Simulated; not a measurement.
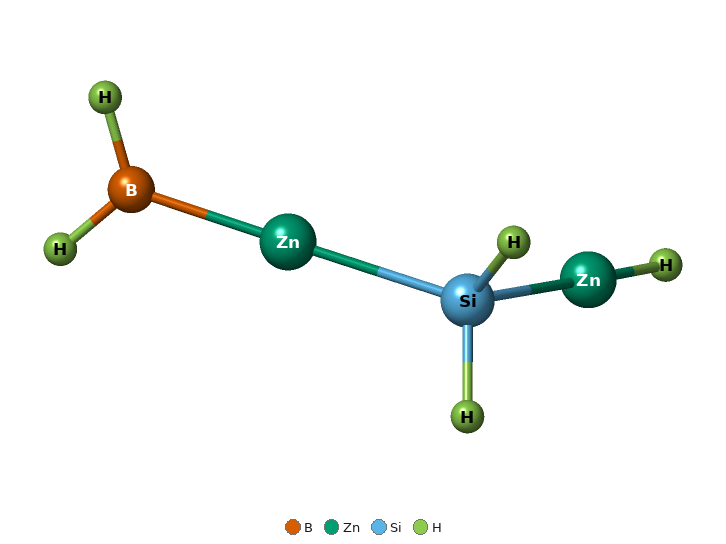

Harmonic vibrations computed with RKS PBE0-D4/def2-TZVP at a stationary point of the same level.

Question: Is this a minimum or a saddle point?

Answer: A minimum: no imaginary frequency, and the lowest mode lies at 38 cm⁻¹.

Question: How many vibrational modes are there, and where do they lie?

Answer: 21 modes: 38, 46, 94, 108, 266, 268, 356, 406, 406, 494, 516, 571, 594, 805, 908, 1149, 1836, 2149, 2156, 2553, 2631 cm⁻¹.

The PBE0-D4/def2-TZVP vibrational analysis behind this (9 atoms in its input) took 39 s (wall time) on one NVIDIA H100 GPU, with 2 threads of AMD EPYC 7R13. The host and GPU were shared with other jobs. The program was a development build.
